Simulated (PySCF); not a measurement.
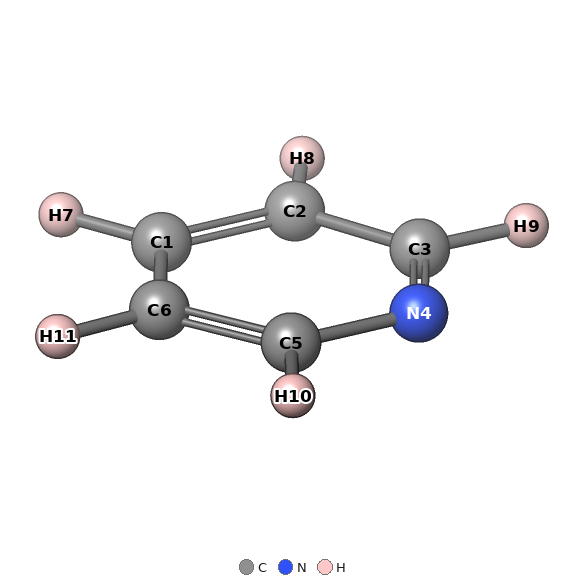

Distant atoms are faded towards the background colour. Computed geometry: PBE0-D3(BJ)/def2-SVP optimisation. No frequency run is at hand to confirm it as a minimum.

Question: What is the conformation of the ring C1–C2–C3–N4–C5–C6?

Answer: It is planar. The Cremer–Pople amplitude Q is 0.00 Å.

Question: Give the torsion angles round the ring, beginning with the bond from its second to its third atom.

Answer: 0°, 0°, 0°, 0°, 0°, 0°.

Timing: the PBE0-D3(BJ)/def2-SVP geometry optimisation behind this (11 atoms in its input) took 36 s (wall time) on one thread (processor not recorded).
